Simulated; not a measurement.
# Phonon-limited resistivity of BaNiPt in the AlB2 type

Question: is the lattice of BaNiPt in the AlB2 type stable, and if so, what are its coupling constant and resistivity?

Main program and level: unnamed code; DFT PBEsol, scalar-relativistic, plane waves, PAW; PAW set soft_1.

The structure was built from a prototype and need not be the compound's stable phase.

**1. The starting structure**

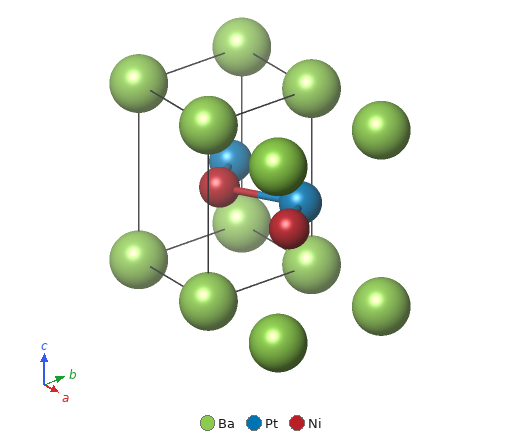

The starting structure, seen slightly off an axis (barium green, platinum blue, nickel red). 2×1×1 cells are drawn. Some periodic images of atoms are drawn too.

**2. Rough relaxation**

Large forces or a large pressure at the start call for a first relaxation with loose thresholds.

Input file input.yaml:

```yaml
crystal:
  lattice:
    - [4.61219, 0.0, 0.0]
    - [-2.30609, 3.99427, 0.0]
    - [0.0, 0.0, 4.8428]
  atoms:
    - { symbol: Ba, position: [0.0, 0.0, 0.0] }
    - { symbol: Pt, position: [0.33333333, 0.66666667, 0.5] }
    - { symbol: Ni, position: [0.66666667, 0.33333333, 0.5] }
kpoints:
  mp_grid: { grid: [6, 6, 4] }
hamiltonian:
  xc: pbesol
  pseudopotentials: { kind: paw, paw: { folder: soft_1 }, xc_functional: pbe }
scf:
  occupations: { method: gaussian, width: 0.1 }
output:
  forces: true
  stress: true
  eigenvalues: true
relax:
  adjacent_minimum: "off"
  f_tol: 0.05
  max_steps: 80
  cell: { stress_tol: 0.5 }
```

Launch:

```
> dft run input.yaml --threads 4 --pin off --max-ram 12288MiB --backend cpu --events-out ev --progress --plain --runs-dir out
```

Numbers of over 12 decimals in the logs are rounded to 6 here.

Log:

```text
The last accepted step is kept in <dir> (removed where the run ends without a failure and the disk answers)
Engine: dft, x86_64-unknown-linux-gnu
Pseudopotentials: kind: paw
Pseudopotential: Ba, paw, valence charge 10, recommended cutoff 420 eV (normal), soft_1/Ba.paw
Pseudopotential: Pt, paw, valence charge 18, recommended cutoff 420 eV (normal), soft_1/Pt.paw
Pseudopotential: Ni, paw, valence charge 18, recommended cutoff 420 eV (normal), soft_1/Ni.paw
Functional definition: PBEsol
  exchange = pbesol_x
  correlation = pbesol_c
Crystal: 3 atoms, lattice volume = 89.216 Å³
Basis set: ecut = 420 eV, 1739 PW (Γ), exchange–correlation on 64×64×72 points (8 copies of the dense FFT grid, shifted against one another)
Bands: 28, of which v1, the nominal top of the filled ones, is band 23 counted from 1 (22 counted from 0)
Symmetry: 12 space group operations
Space group: P-6m2 (ITA 187), of the structure as read, at distance tolerance 4.5e-5 Å
k-points: 21 of 144 (time reversal used)
Non-local potential: Ba, projectors of the file, l = 0: 3, l = 1: 2, l = 2: 2, l = 3: 2
Non-local potential: Pt, projectors of the file, l = 0: 3, l = 1: 2, l = 2: 2, l = 3: 1
Non-local potential: Ni, projectors of the file, l = 0: 3, l = 1: 2, l = 2: 3, l = 3: 1
PAW form: soft (Blöchl's): semilocal exchange-correlation on the pseudo side does not see the compensation charge
PAW frozen core: Ba, regenerated for the run's functional, and the local potential with it (the file was generated under x = pbe(κ = 0.804, μ = 0.219515), c = pbe(β = 0.066725))
PAW frozen core: Pt, regenerated for the run's functional, and the local potential with it (the file was generated under x = pbe(κ = 0.804, μ = 0.219515), c = pbe(β = 0.066725))
PAW frozen core: Ni, regenerated for the run's functional, and the local potential with it (the file was generated under x = pbe(κ = 0.804, μ = 0.219515), c = pbe(β = 0.066725))
PAW one-centre angular grid: Ba, 194 points (default); XC on 64 Gauss nodes
PAW one-centre angular grid: Pt, 590 points (default); XC on 64 Gauss nodes
PAW one-centre angular grid: Ni, 590 points (default); XC on 64 Gauss nodes
Initial density: superposition of atomic densities (chi_scale 0.1, normalization cell, long waves kept (reshape's long-wave potential 0.00 eV rms))
Initial wavefunctions: pseudopotential atomic-orbital guess
Functional: x = pbesol(κ = 0.804, μ = 0.123457), c = pbesol(β = 0.046)
SCF iter   1: F=—  HF=-24063.305270 eV  |F-HF|=—  |Δ(HF+E_count)|=         —  Δρ=2.62e-1  dr2=1.15e2  ethr=3.10e-3  ⟨swp⟩=8.6  Hψ=3075  notcnv=0
preconditioner: auto → Kerker (q_TF=auto, 2.443 Å⁻¹)  [metal: Δε(μ)=0.017 eV  Ē_g=6.857 eV  σ=0.100 eV  W_gap=0.10  n_scr=20 (ndim 8)  ℏωp=20.8 eV  f_vac=0.000  D(μ)=5.60/eV (n_scr^D=58)]
SCF iter   2: F=—  HF=-24055.770175 eV  |F-HF|=—  |Δ(HF+E_count)|=    7.54e0  Δρ=1.17e-1  dr2=1.98e1  ethr=3.10e-3  ⟨swp⟩=4.2  Hψ=1518  notcnv=0  defer=3
SCF iter   3: F=—  HF=-24053.599224 eV  |F-HF|=—  |Δ(HF+E_count)|=    2.17e0  Δρ=5.17e-2  dr2=3.50e0  ethr=3.10e-3  ⟨swp⟩=3.0  Hψ=1373  notcnv=0  defer=7
SCF iter   4: F=—  HF=-24053.235056 eV  |F-HF|=—  |Δ(HF+E_count)|=   3.64e-1  Δρ=9.87e-3  dr2=2.65e-1  ethr=3.10e-3  ⟨swp⟩=2.6  Hψ=931  notcnv=0  defer=7
SCF iter   5: F=—  HF=-24053.178427 eV  |F-HF|=—  |Δ(HF+E_count)|=   5.66e-2  Δρ=6.49e-3  dr2=5.86e-2  ethr=5.76e-4  ⟨swp⟩=3.7  Hψ=1230  notcnv=0  defer=10
SCF iter   6: F=—  HF=-24053.169894 eV  |F-HF|=—  |Δ(HF+E_count)|=   8.53e-3  Δρ=3.18e-3  dr2=7.39e-3  ethr=1.27e-4  ⟨swp⟩=2.0  Hψ=665  notcnv=0  defer=10
SCF iter   7: F=—  HF=-24053.168770 eV  |F-HF|=—  |Δ(HF+E_count)|=   1.12e-3  Δρ=6.88e-4  dr2=7.79e-4  ethr=1.61e-5  ⟨swp⟩=1.0  Hψ=578  notcnv=0  defer=10
SCF iter   8: F=—  HF=-24053.168547 eV  |F-HF|=—  |Δ(HF+E_count)|=   2.23e-4  Δρ=4.81e-4  dr2=2.09e-4  ethr=1.69e-6  ⟨swp⟩=2.0  Hψ=858  notcnv=0  defer=10
SCF iter   9: F=—  HF=-24053.168543 eV  |F-HF|=—  |Δ(HF+E_count)|=   4.05e-6  Δρ=2.03e-4  dr2=4.21e-5  ethr=4.54e-7  ⟨swp⟩=2.2  Hψ=766  notcnv=0  defer=10
SCF iter  10: F=—  HF=-24053.168536 eV  |F-HF|=—  |Δ(HF+E_count)|=   6.56e-6  Δρ=6.48e-5  dr2=4.96e-6  ethr=9.14e-8  ⟨swp⟩=1.0  Hψ=588  notcnv=0  defer=10
SCF iter  11: F=—  HF=-24053.168536 eV  |F-HF|=—  |Δ(HF+E_count)|=   3.69e-7  Δρ=9.17e-6  dr2=1.85e-7  ethr=1.08e-8  ⟨swp⟩=2.0  Hψ=679  notcnv=0  defer=10
SCF iter  12: F=-24053.168536 eV  HF=-24053.168536 eV  |F-HF|=1.37e-8  |Δ(HF+E_count)|=   4.86e-9  Δρ=4.24e-6  dr2=2.47e-8  ethr=2.17e-10  ⟨swp⟩=8.4  Hψ=2569  notcnv=0
SCF 1 converged in 12 iterations: F = -24053.168536 eV  dr2 = 2.47e-8
  greatest PAW one-centre occupation: 1.001 electrons in one spin orbital (limit 2), on the Ni atom at site 2 (counted from 0), in its partial waves of l = 1
relax step   1: F+E_penalty+E_count = -24053.16853581 eV  Δ(F+E_penalty+E_count) = +0.000e0 eV  max|allowed force component| = 6.476e-17 eV/Å  Δτ_max = 0.0000 Å  P = -11.811 GPa  Ω = 89.216 Å³  (12 SCF iters, dr2 threshold 1.00e-7 eV, accepted)
Crystal: 3 atoms, lattice volume = 78.649 Å³
Basis set: ecut = 420 eV, 1545 PW (Γ), exchange–correlation on 64×64×72 points (8 copies of the dense FFT grid, shifted against one another)
Initial density: handed on by an earlier stage of this run
Initial wavefunctions: those handed on with the density
iter 1 solved again at ethr=1.72e-3 eV; its pass at ethr=3.10e-3 eV (dr2=7.93e-1 eV) is discarded
SCF iter   1: F=—  HF=-24054.020212 eV  |F-HF|=—  |Δ(HF+E_count)|=         —  Δρ=2.22e-2  dr2=7.94e-1  ethr=1.72e-3  ⟨swp⟩=1.0  Hψ=3767  notcnv=0
preconditioner: auto → Kerker (q_TF=auto, 2.495 Å⁻¹)  [metal: Δε(μ)=0.104 eV  Ē_g=6.703 eV  σ=0.100 eV  W_gap=0.45  n_scr=20 (ndim 8)  ℏωp=22.2 eV  f_vac=0.000  D(μ)=1.07/eV (n_scr^D=2)]
SCF iter   2: F=—  HF=-24053.927668 eV  |F-HF|=—  |Δ(HF+E_count)|=   9.25e-2  Δρ=1.05e-2  dr2=1.94e-1  ethr=1.72e-3  ⟨swp⟩=1.6  Hψ=604  notcnv=0
SCF iter   3: F=—  HF=-24053.899875 eV  |F-HF|=—  |Δ(HF+E_count)|=   2.78e-2  Δρ=1.95e-3  dr2=5.25e-3  ethr=4.22e-4  ⟨swp⟩=2.0  Hψ=806  notcnv=0
SCF iter   4: F=—  HF=-24053.898456 eV  |F-HF|=—  |Δ(HF+E_count)|=   1.42e-3  Δρ=5.47e-4  dr2=5.03e-4  ethr=1.14e-5  ⟨swp⟩=2.2  Hψ=1096  notcnv=0
SCF iter   5: F=—  HF=-24053.898383 eV  |F-HF|=—  |Δ(HF+E_count)|=   7.27e-5  Δρ=2.60e-4  dr2=7.67e-5  ethr=1.09e-6  ⟨swp⟩=2.1  Hψ=802  notcnv=0
SCF iter   6: F=—  HF=-24053.898427 eV  |F-HF|=—  |Δ(HF+E_count)|=   4.43e-5  Δρ=1.28e-4  dr2=1.02e-5  ethr=1.67e-7  ⟨swp⟩=2.4  Hψ=875  notcnv=0
SCF iter   7: F=—  HF=-24053.898427 eV  |F-HF|=—  |Δ(HF+E_count)|=   7.28e-7  Δρ=5.07e-5  dr2=1.44e-6  ethr=2.22e-8  ⟨swp⟩=2.0  Hψ=863  notcnv=0
SCF iter   8: F=-24053.898427 eV  HF=-24053.898426 eV  |F-HF|=9.31e-9  |Δ(HF+E_count)|=   7.35e-8  Δρ=1.04e-5  dr2=1.34e-7  ethr=6.52e-10  ⟨swp⟩=8.6  Hψ=2798  notcnv=0
SCF 2 converged in 8 iterations: F = -24053.898427 eV  dr2 = 1.34e-7
relax step   2: F+E_penalty+E_count = -24053.89842651 eV  Δ(F+E_penalty+E_count) = -7.299e-1 eV  max|allowed force component| = 2.421e-16 eV/Å  Δτ_max = 0.0000 Å  P = -8.330 GPa  Ω = 78.649 Å³  energy of the carried Pulay correction = +1.646e-3 eV  (8 SCF iters, dr2 threshold 3.00e-7 eV, accepted)
Crystal: 3 atoms, lattice volume = 68.881 Å³
Basis set: ecut = 420 eV, 1305 PW (Γ), exchange–correlation on 64×64×72 points (8 copies of the dense FFT grid, shifted against one another)
iter 1 solved again at ethr=1.42e-3 eV; its pass at ethr=3.10e-3 eV (dr2=6.51e-1 eV) is discarded
SCF iter   1: F=—  HF=-24054.318760 eV  |F-HF|=—  |Δ(HF+E_count)|=         —  Δρ=2.22e-2  dr2=6.54e-1  ethr=1.42e-3  ⟨swp⟩=1.0  Hψ=3917  notcnv=0
preconditioner: auto → Resta (q_TF=auto, 2.551 Å⁻¹)  ε∞=12.1  [insulator: Δε(μ)=0.216 eV  Ē_g=7.122 eV  σ=0.100 eV  W_gap=0.71  n_scr=20 (ndim 8)  ℏωp=23.7 eV  f_vac=0.000  D(μ)=0.97/eV (n_scr^D=2)  ε∞_Penn≈12.1]
SCF iter   2: F=—  HF=-24054.231399 eV  |F-HF|=—  |Δ(HF+E_count)|=   8.74e-2  Δρ=1.03e-2  dr2=1.47e-1  ethr=1.42e-3  ⟨swp⟩=1.9  Hψ=630  notcnv=0
preconditioner: auto → Kerker (q_TF=auto, 2.551 Å⁻¹)  [metal: Δε(μ)=0.107 eV  Ē_g=7.164 eV  σ=0.100 eV  W_gap=0.44  n_scr=20 (ndim 8)  ℏωp=23.7 eV  f_vac=0.000  D(μ)=0.90/eV (n_scr^D=2)]
SCF iter   3: F=—  HF=-24054.209191 eV  |F-HF|=—  |Δ(HF+E_count)|=   2.22e-2  Δρ=1.97e-3  dr2=2.96e-3  ethr=3.20e-4  ⟨swp⟩=2.0  Hψ=786  notcnv=0  defer=1
SCF iter   4: F=—  HF=-24054.208359 eV  |F-HF|=—  |Δ(HF+E_count)|=   8.31e-4  Δρ=8.58e-4  dr2=7.42e-4  ethr=6.43e-6  ⟨swp⟩=2.0  Hψ=1106  notcnv=0  defer=1
SCF iter   5: F=—  HF=-24054.208266 eV  |F-HF|=—  |Δ(HF+E_count)|=   9.39e-5  Δρ=5.60e-4  dr2=1.38e-4  ethr=1.61e-6  ⟨swp⟩=2.0  Hψ=787  notcnv=0  defer=1
SCF iter   6: F=—  HF=-24054.208322 eV  |F-HF|=—  |Δ(HF+E_count)|=   5.63e-5  Δρ=1.10e-4  dr2=1.21e-5  ethr=3.00e-7  ⟨swp⟩=2.1  Hψ=943  notcnv=0  defer=1
SCF iter   7: F=—  HF=-24054.208319 eV  |F-HF|=—  |Δ(HF+E_count)|=   2.42e-6  Δρ=3.48e-5  dr2=8.34e-7  ethr=2.64e-8  ⟨swp⟩=2.0  Hψ=907  notcnv=0  defer=1
SCF iter   8: F=-24054.208319 eV  HF=-24054.208319 eV  |F-HF|=1.57e-8  |Δ(HF+E_count)|=   1.29e-8  Δρ=1.13e-5  dr2=1.20e-7  ethr=6.52e-10  ⟨swp⟩=9.7  Hψ=3230  notcnv=0
SCF 3 converged in 8 iterations: F = -24054.208319 eV  dr2 = 1.20e-7
relax step   3: F+E_penalty+E_count = -24054.20831945 eV  Δ(F+E_penalty+E_count) = -3.099e-1 eV  max|allowed force component| = 3.207e-16 eV/Å  Δτ_max = 0.0000 Å  P = -0.066 GPa  Ω = 68.881 Å³  energy of the carried Pulay correction = +3.359e-3 eV  (8 SCF iters, dr2 threshold 3.00e-7 eV, accepted)
[...]
relax step   4: F+E_penalty+E_count = -24054.20921879 eV  Δ(F+E_penalty+E_count) = -8.993e-4 eV  max|allowed force component| = 3.192e-16 eV/Å  Δτ_max = 0.0000 Å  P = -0.009 GPa  Ω = 68.650 Å³  energy of the carried Pulay correction = +3.382e-3 eV  (6 SCF iters, dr2 threshold 3.00e-7 eV, accepted)
Basis set: ecut = 420 eV, 1305 PW (Γ), exchange–correlation on 60×60×64 points (8 copies of the dense FFT grid, shifted against one another)
Initial wavefunctions: pseudopotential atomic-orbital guess (no wavefunctions were taken with the density)
iter 1 solved again at ethr=2.24e-6 eV; its pass at ethr=3.10e-3 eV (dr2=1.03e-3 eV) is discarded
SCF iter   1: F=—  HF=-24054.204579 eV  |F-HF|=—  |Δ(HF+E_count)|=         —  Δρ=4.33e-4  dr2=3.00e-5  ethr=2.24e-6  ⟨swp⟩=2.3  Hψ=4012  notcnv=0
preconditioner: auto → Kerker (q_TF=auto, 2.552 Å⁻¹)  [metal: Δε(μ)=0.125 eV  Ē_g=7.203 eV  σ=0.100 eV  W_gap=0.47  n_scr=20 (ndim 8)  ℏωp=23.7 eV  f_vac=0.000  D(μ)=1.06/eV (n_scr^D=2)]
SCF iter   2: F=—  HF=-24054.204603 eV  |F-HF|=—  |Δ(HF+E_count)|=   2.44e-5  Δρ=3.32e-4  dr2=3.21e-5  ethr=6.52e-8  ⟨swp⟩=2.0  Hψ=1070  notcnv=0
SCF iter   3: F=—  HF=-24054.204593 eV  |F-HF|=—  |Δ(HF+E_count)|=   9.97e-6  Δρ=7.63e-5  dr2=2.07e-6  ethr=6.52e-8  ⟨swp⟩=1.2  Hψ=597  notcnv=0
SCF iter   4: F=—  HF=-24054.204620 eV  |F-HF|=—  |Δ(HF+E_count)|=   2.67e-5  Δρ=1.62e-5  dr2=1.14e-7  ethr=4.50e-9  ⟨swp⟩=2.0  Hψ=697  notcnv=0
SCF iter   5: F=—  HF=-24054.204620 eV  |F-HF|=—  |Δ(HF+E_count)|=   7.51e-8  Δρ=8.48e-6  dr2=5.21e-8  ethr=2.49e-10  ⟨swp⟩=2.0  Hψ=1071  notcnv=0
SCF iter   6: F=-24054.204620 eV  HF=-24054.204620 eV  |F-HF|=2.07e-9  |Δ(HF+E_count)|=   2.97e-9  Δρ=1.54e-6  dr2=2.14e-9  ethr=6.52e-12  ⟨swp⟩=3.5  Hψ=2313  notcnv=0
SCF 5 converged in 6 iterations: F = -24054.204620 eV  dr2 = 2.14e-9
relax step   5: F+E_penalty+E_count = -24054.20462013 eV  Δ(F+E_penalty+E_count) = +4.599e-3 eV  max|allowed force component| = 3.176e-16 eV/Å  Δτ_max = 0.0000 Å  P = -0.004 GPa  Ω = 68.650 Å³  stress off target by 8.20e-2 GPa  SCF on the basis re-selected at this cell (its energy is not comparable with the rows above)  (6 SCF iters)
basis re-selected at this cell: Δ(F+E_penalty+E_count) = +4.599e-3 eV, ΔP = +0.005 GPa vs the last step (what re-selecting the basis moved, of the pressure what is left beyond the Pulay correction that the steps carried, after the strain that the cell walked since its last selection, with what the two solves' SCF thresholds leave and, on support functions, any second-order correction that the steps lacked; it is no measure of the basis error at this ecutwfc). The dense FFT grid was sized anew with the basis: this SCF ran on 30×30×32 points, the steps before it on 32×32×36, so part of this shift can come from that change (see relax.cell in the input reference). [rest of the remark cut]
SCF converged after 6 iterations
Free energy (F): -24054.204620 eV
Harris-Foulkes:  -24054.204620 eV  (|F-HF|=2.07e-9)
Internal energy: -24054.199328 eV  (E = F + TS)
E sigma→0 (E₀):  -24054.201974 eV
Entropy (-TS):   -0.005292 eV (-1.764 meV/atom)
Fermi energy:    12.755944 eV
--- Per-component energies (eV) ---
  E_band       = -677.029385
  E_kinetic    = 1100.827308
  E_local      = -7123.837741  (includes V_loc(G=0)·N_el)
  E_nonlocal   = 190.145779
  E_hartree    = 3335.001542
  E_xc         = -539.491944
  E_vxc        = -544.138912  (∫ρ·V_xc dr)
  E_paw        = -16083.288640  (= ΣΔE_a)
  E_vpaw       = -970.026048  (= ΣTr[D̂ρ^β])
  E_aug_tail   = 0.002024  (compensation charges beyond the density's cutoff)
  E_ewald      = -4934.193413
  E_core_change = 0.635758  (= ΣΔE_core)
  E_smearing   = -0.005292  (= −TS)
  E_closure    = 0.000000  (closes the sum)
  Σ components = -24054.204620   (vs F -24054.204620, Δ=0.00e0)
--- Forces (eV/Å), atoms counted from 1 ---
  atom   1  Ba    -0.00000000    -0.00000000     0.00000000
  atom   2  Pt    -0.00000000    -0.00000000     0.00000000
  atom   3  Ni     0.00000000     0.00000000    -0.00000000
  max |Σ_I F_I| component: 4.63e-17 eV/Å
--- Stress (GPa, compression-positive) ---
       -0.046609      -0.000000      -0.000000
       -0.000000      -0.046609      -0.000000
       -0.000000      -0.000000       0.082049
  P = ⅓ Tr σ = -0.0037 GPa (-0.037 kbar)
--- Band table (eV; the first three rows and the last of 21) ---
  k-point 0: bands = [... 19 lower, 11.1712, 11.9878, 12.0475, 12.0475, 15.1950, 15.4122, 15.4122, 16.0319, ... 1 higher]
  k-point 1: bands = [... 19 lower, 11.1073, 12.1083, 12.1806, 12.1806, 13.4932, 16.0031, 16.0031, 16.7226, ... 1 higher]
  k-point 2: bands = [... 19 lower, 11.0701, 11.3918, 12.2724, 12.2963, 12.2963, 17.0974, 17.0974, 17.6339, ... 1 higher]
  k-point 20: bands = [... 19 lower, 11.6930, 12.0054, 12.4111, 12.6145, 13.2475, 14.6951, 14.7701, 15.0358, ... 1 higher]
--- Relaxed structure (4 steps of the walk, 4 accepted, 1 SCFs on fresh bases) ---
  F+E_penalty+E_count = -24054.20462013 eV   max|allowed force component| = 3.176e-16 eV/Å   (the final SCF, on the basis selected at the relaxed cell)
  cell:  # Å, volume = 68.6500 Å³
    - [4.171096, -2.6106736495198634e-6, 0]
    - [-2.085546, 3.612276, -1.1441274342003846e-17]
    - [0, -1.3871810781255456e-17, 4.556270]
  atoms:
    - { symbol: Ba, position: [0, 0, 0] }
    - { symbol: Pt, position: [0.333333, 0.666667, 0.5] }
    - { symbol: Ni, position: [0.666667, 0.333333, 0.5] }
```

Elapsed: 13 s, on 4 threads of Intel Xeon Platinum 8488C (Sapphire Rapids), shared host; peak memory 0.53 GiB; 46 s of CPU time.

This run has no spin polarisation, although Ni can carry a moment.

The steps of the relaxation:

| step | energy less that of the first step (eV) | largest force component (eV/Å) | pressure (GPa) | volume (Å³) |
| --- | --- | --- | --- | --- |
| 1 | 0.0000 | 0.0000 | -11.81 | 89.22 |
| 2 | -0.7299 | 0.0000 | -8.33 | 78.65 |
| 3 | -1.0398 | 0.0000 | -0.07 | 68.88 |
| 4 | -1.0407 | 0.0000 | -0.01 | 68.65 |
| 5* | -1.0361 | 0.0000 | 0.00 | 68.65 |

Relaxation steps marked * repeat the geometry before them on a plane-wave basis chosen anew for their cell, so energy and pressure can jump there.

The run keeps the 12 symmetry operations that it works with, so distortions that break them were not tested.

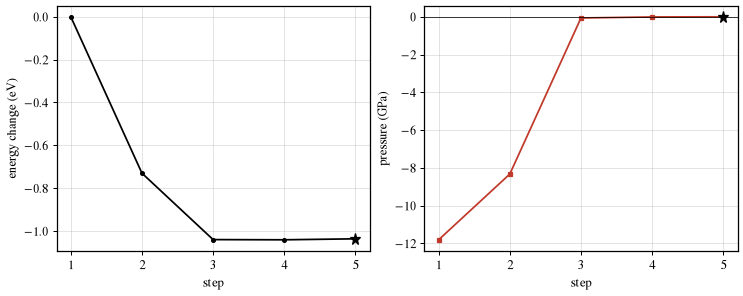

Energy and pressure along the relaxation. Stars mark steps on a basis chosen anew.

| conventional cell, symmetrised | before | after | change |
| --- | --- | --- | --- |
| a (Å) | 4.612 | 4.171 | -9.6 % |
| b (Å) | 4.612 | 4.171 | -9.6 % |
| c (Å) | 4.843 | 4.556 | -5.9 % |
| volume (Å³/atom) | 29.74 | 22.88 | -23.1 % |

The relaxed structure:

```cif
data_structure
_symmetry_space_group_name_H-M 'P 1'
_symmetry_Int_Tables_number 1
_cell_length_a 4.1711
_cell_length_b 4.1711
_cell_length_c 4.5563
_cell_angle_alpha 90.000
_cell_angle_beta 90.000
_cell_angle_gamma 120.000
_cell_volume 68.65
loop_
_atom_site_label
_atom_site_type_symbol
_atom_site_fract_x
_atom_site_fract_y
_atom_site_fract_z
_atom_site_occupancy
Ba1 Ba 0.00000 0.00000 0.00000 1
Pt2 Pt 0.33333 0.66667 0.50000 1
Ni3 Ni 0.66667 0.33333 0.50000 1
```

This step gave:

```yaml
pressure: -0.003723 GPa
volume_per_atom: 22.88 Å³/atom
metallic_on_mesh: yes
gap_on_the_k_mesh: 0 eV
```

The largest force is now zero by symmetry and the largest stress component 0.082 GPa.

**3. Relaxation**

The structure is brought to rest under this functional.

input.yaml, the sections that differ from step 2:

```yaml
crystal:
  lattice:
    - [4.1710961113, -2.6107e-06, 0.0]
    - [-2.0855457948, 3.6122764994, 0.0]
    - [0.0, 0.0, 4.5562696162]
  atoms:
    - { symbol: Ba, position: [0.0, 0.0, 0.0] }
    - { symbol: Pt, position: [0.3333333333, 0.6666666667, 0.5] }
    - { symbol: Ni, position: [0.6666666667, 0.3333333333, 0.5] }
kpoints:
  mp_grid: { grid: [9, 9, 6] }
relax:
  adjacent_minimum: "off"
  f_tol: 0.005
  max_steps: 80
  cell: { stress_tol: 0.05 }
# hamiltonian, scf, output: as in step 2
```

Log:

```text
[the first part of the log is left out]
  E_paw        = -16083.234661  (= ΣΔE_a)
  E_vpaw       = -969.927824  (= ΣTr[D̂ρ^β])
  E_aug_tail   = 0.002019  (compensation charges beyond the density's cutoff)
  E_ewald      = -4937.428905
  E_core_change = 0.635758  (= ΣΔE_core)
  E_smearing   = -0.002476  (= −TS)
  E_closure    = 0.000000  (closes the sum)
  Σ components = -24054.207025   (vs F -24054.207025, Δ=0.00e0)
[...]
--- Stress (GPa, compression-positive) ---
        0.023768       0.000000      -0.000000
        0.000000       0.023768      -0.000000
       -0.000000      -0.000000       0.018541
  P = ⅓ Tr σ = 0.0220 GPa (0.220 kbar)
--- Band table (eV; the first three rows and the last of 48) ---
[...]
--- Relaxed structure (2 steps of the walk, 2 accepted, 1 SCFs on fresh bases) ---
[...]
cell:  # Å, volume = 68.5749 Å³
    - [4.171235, -2.6107392169573956e-6, 0.0]
    - [-2.085615, 3.612397, 0.0]
    - [0.0, 0.0, 4.550986]
  atoms:
    - { symbol: Ba, position: [0, 0, 0.0] }
    - { symbol: Pt, position: [0.333333, 0.666667, 0.5] }
    - { symbol: Ni, position: [0.666667, 0.333333, 0.5] }
```

It took 14 s on 4 threads; peak memory 0.52 GiB; 52 s of CPU time.

The steps of the relaxation:

| step | energy less that of the first step (eV) | largest force component (eV/Å) | pressure (GPa) | volume (Å³) |
| --- | --- | --- | --- | --- |
| 1 | 0.0000 | 0.0000 | -0.04 | 68.65 |
| 2 | 0.0000 | 0.0000 | 0.02 | 68.57 |
| 3 | 0.0000 | 0.0000 | 0.02 | 68.57 |

The log counts 1 steps on a newly chosen plane-wave basis, not all of them marked here; energy and pressure can jump at such steps.

| conventional cell, symmetrised | before | after | change |
| --- | --- | --- | --- |
| a (Å) | 4.171 | 4.171 | +0.0 % |
| b (Å) | 4.171 | 4.171 | +0.0 % |
| c (Å) | 4.556 | 4.551 | -0.1 % |
| volume (Å³/atom) | 22.88 | 22.86 | -0.1 % |

Final coordinates:

```xyz
3
Lattice="4.1712 0.0000 0.0000 -2.0856 3.6124 0.0000 0.0000 0.0000 4.5510" Properties=species:S:1:pos:R:3 pbc="T T T"
Ba    0.0000    0.0000    0.0000
Pt    0.0000    2.4083    2.2755
Ni    2.0856    1.2041    2.2755
```

This step gave:

```yaml
pressure: 0.02203 GPa
volume_per_atom: 22.86 Å³/atom
```

The largest force is now zero by symmetry and the largest stress component 0.024 GPa.

(Part 1 of 4 ends here.)

[Logs are printed without paths, hosts, clocks, repeated set-up lines and the standing remarks that a program may print on its own settings, such as how far it seeks lower states.]

[Hosts, paths, dates, database ids (printed as entryN), source tags and the programs' standing remarks are cut or masked in the printed files.]
